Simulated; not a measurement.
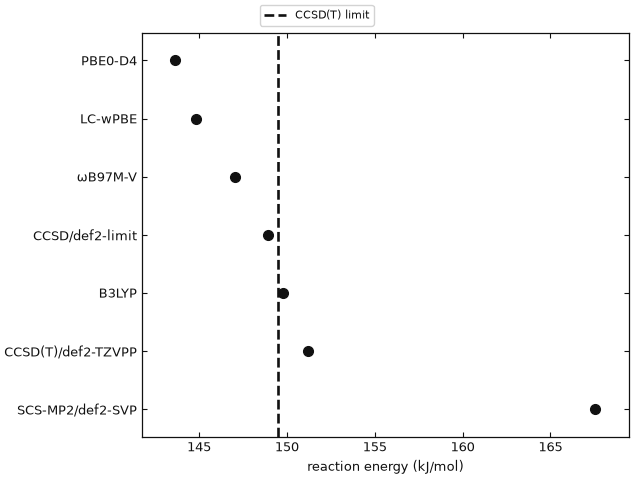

Electronic reaction energy of C₂H₆BClO (CCOBCl) + CH₃F (CF) → CH₃BClF (FCBCl) + C₂H₆O (CCO) (SMILES in brackets) at several levels (functionals in def2-TZVPP unless a basis is named), isolated molecules at PBE0-D4 triple-zeta geometries, minima by their frequencies, no zero-point or thermal terms. The line is frozen-core CCSD(T) at the basis limit (MP2 extrapolated from triple and quadruple zeta, plus CCSD(T) less MP2 in a smaller set). No dispersion term is added to LC-wPBE and B3LYP. The distance of CCSD(T)/def2-TZVPP and SCS-MP2/def2-SVP to the limit includes basis error.

### What range do the values span, the line included?

From 143.7 kJ/mol (PBE0-D4) to 167.6 kJ/mol (SCS-MP2/def2-SVP).

### What do zero-point energy and temperature add?

Zero-point change −3.3 kJ/mol; at 298.15 K and 1 bar the CCSD(T) limit plus thermal terms gives an enthalpy of reaction of 145.5 and a free energy of 142.7 kJ/mol (harmonic PBE0-D4 modes, ideal gas).

Note: one conformer of each flexible molecule.
